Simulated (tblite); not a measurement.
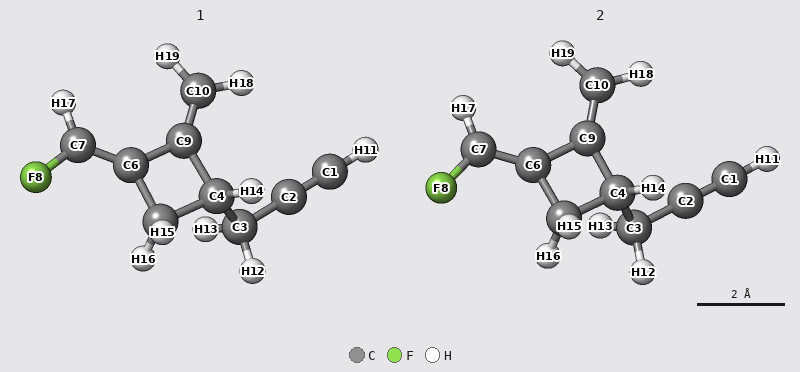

Two geometries of C$_{9}$H$_{9}$F, drawn at one scale. One is the start of a relaxation, the other its converged end. The picture is a ball-and-stick view, seen at a tilt.

Method: GFN2-xTB geometry optimisation, gas phase in tblite 0.8.0. 

Question: Which of the two is the end point?

Answer: Structure 1 is the relaxed one. The F atom moves most after the best rigid fit: 0.31 Å. Largest moves by element: F 0.31 Å, H 0.26 Å, C 0.17 Å. Near-neighbour distances that change, for instance: C–C 1.457 → 1.516 Å, C–C 1.510 → 1.548 Å, C–C 1.476 → 1.508 Å, C–H 1.122 → 1.092 Å. Bond angles that change, for instance: F–C–H 119.5° → 112.2°, C–C–C 140.4° → 133.5°, H–C–H 115.7° → 108.9°. Over 81 geometry steps the energy falls by 11.0 kcal/mol. The run took 0.94 s on 1 thread of Arm Neoverse N1, on a shared host.
